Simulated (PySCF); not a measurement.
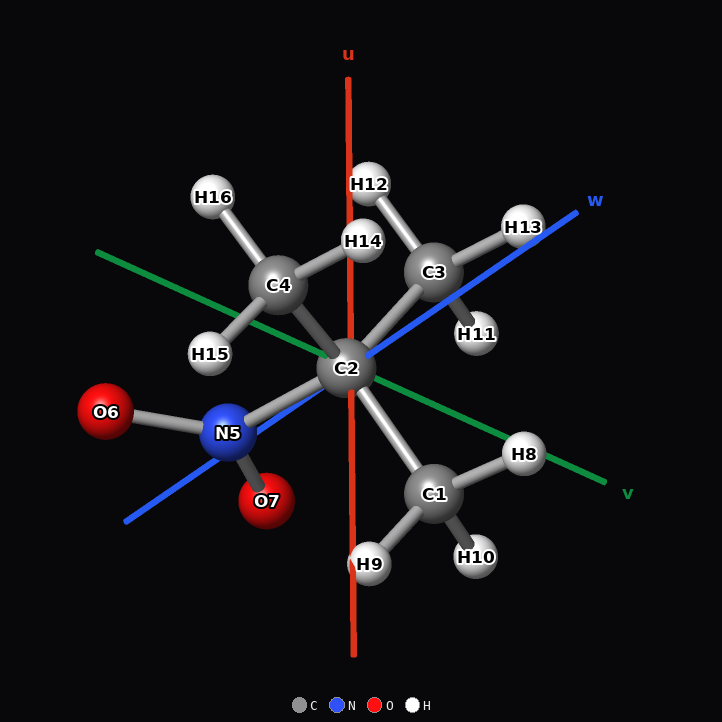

The lines u, v and w are the principal axes of the static dipole polarisability. Computed geometry: PBE0-D3(BJ)/def2-SVP optimisation. No frequency run is at hand to confirm it as a minimum. Method: B3LYP/def2-SVPD in benzene (IEF-PCM) (PySCF 2.14.0).

### Along which axis is the molecule most polarisable, and along which least?

Most along v, least along u.

### Give the three principal values.

u 67.7, v 82.1, w 77.5 bohr³; mean 75.8, anisotropy 12.7 bohr³.

Cost: the TDDFT B3LYP/def2-SVPD run behind this (16 atoms in its input) needed 27 s of wall time on one thread of Intel Xeon Platinum 8559C, with a peak memory of 0.99 GiB. The host was shared with other jobs, which can slow a run.
